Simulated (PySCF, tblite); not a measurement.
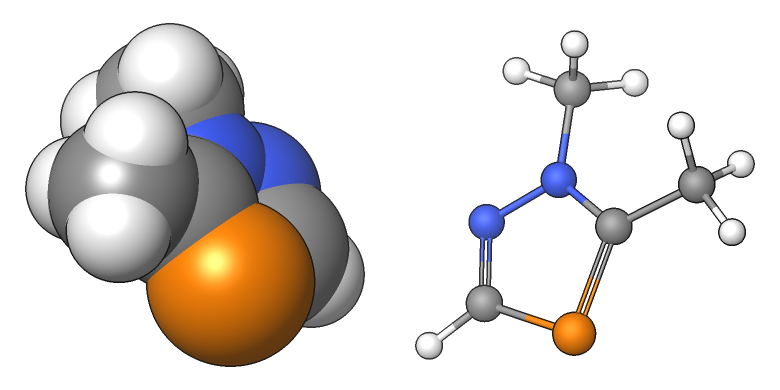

Two views of one molecule. Colours: carbon grey, phosphorus orange, nitrogen blue, hydrogen white.

The computed structure is the end point of a GFN2-xTB optimisation. A GFN2-xTB frequency run at this geometry shows a minimum.

What is the molecular formula?

C₄H₇N₂P, 14 atoms: 4 carbon, 7 hydrogen, 2 nitrogen and 1 phosphorus.

What is its SMILES?

Cc1pcnn1C

How many bonds of each kind are drawn?

7 C–H, 3 C–N, 2 C–P, 1 C–C, 1 N–N.

Describe its rings.

Independent rings (smallest set): 1 of 5 members, 1 of them aromatic.

The parts below concern this one geometry. Atoms keep their numbers from picture to picture.

**Geometry**

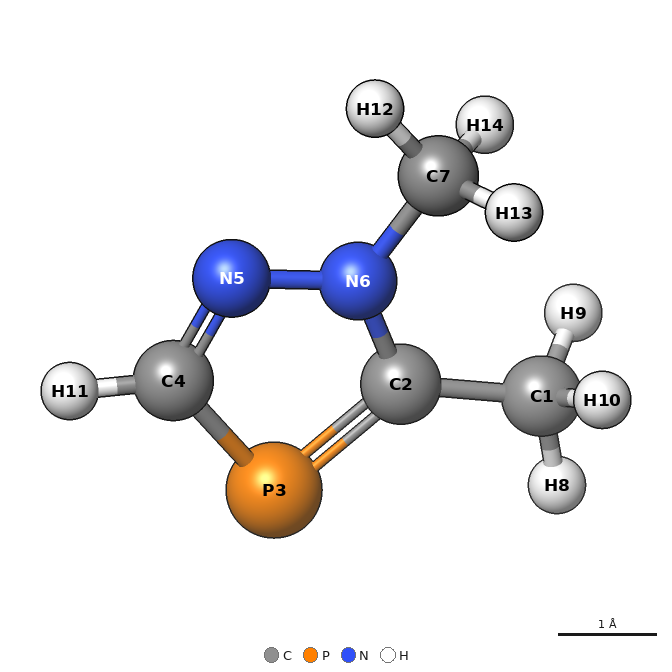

Numbered structure. A GFN2-xTB frequency run at this geometry shows a minimum.

Which atoms are bonded, and how long are the bonds?

```
  bond  length (Å)     order
 C1–C2       1.488    single
 C1–H8       1.087    single
 C1–H9       1.091    single
C1–H10       1.091    single
 C2–P3       1.735  aromatic
 C2–N6       1.349  aromatic
 P3–C4       1.756  aromatic
 C4–N5       1.306  aromatic
C4–H11       1.075    single
 N5–N6       1.322  aromatic
 N6–C7       1.437    single
C7–H12       1.088    single
C7–H13       1.092    single
C7–H14       1.092    single
```

**Quadrupole coupling**

A GFN2-xTB frequency run at this geometry shows a minimum. Electric field gradients from the ground-state density, PBE0/pcSseg-1 (PySCF 2.14.0), non-relativistic apart from any core potentials.

Give the largest field-gradient component, the quadrupole coupling constant and the asymmetry for 14N at N5 (Q = 20.44 mb), 14N at N6 (Q = 20.44 mb), 2H at H8 (Q = 2.86 mb), 2H at H9 (Q = 2.86 mb).

| atom | V_zz (a.u.) | e²qQ/h (MHz) | η |
| --- | --- | --- | --- |
| N5 | −1.068 | −5.13 | 0.49 |
| N6 | −0.657 | −3.16 | 0.36 |
| H8 | 0.312 | 0.210 | 0.03 |
| H9 | 0.307 | 0.206 | 0.03 |

**Charges**

The questions are on IAO charges. A GFN2-xTB frequency run at this geometry shows a minimum. Level of theory: PBE0/pcSseg-1, gas phase (PySCF 2.14.0).

Which atom carries the highest charge (most positive or least negative)?

P3 (0.20 e).

And the lowest?

C1 (−0.43 e).

Give the IAO charges atom by atom.

```tsv
atom	value (e)
C1	−0.43
C2	−0.15
P3	0.20
C4	−0.28
N5	−0.23
N6	0.06
C7	−0.31
H8	0.17
H9	0.15
H10	0.15
H11	0.17
H12	0.18
H13	0.15
H14	0.15
```

**Electronic properties**

A GFN2-xTB frequency run at this geometry shows a minimum. Level of theory: PBE0/pcSseg-1, gas phase (PySCF 2.14.0).

Computed properties:

- dipole moment: 3.30 D
- HOMO energy (Kohn–Sham orbital): −6.64 eV
- LUMO energy (Kohn–Sham orbital): −0.28 eV
- HOMO–LUMO gap: 6.36 eV

The geometry is semi-empirical. Around P such bond lengths and angles can be off by a tenth of an ångström or more and by several degrees, and values that hang on the shape move with them.

Cost: one of the runs behind this, the PBE0/pcSseg-1 NMR shielding run (14 atoms in its input), took 16 s of wall time on one thread (processor not recorded).
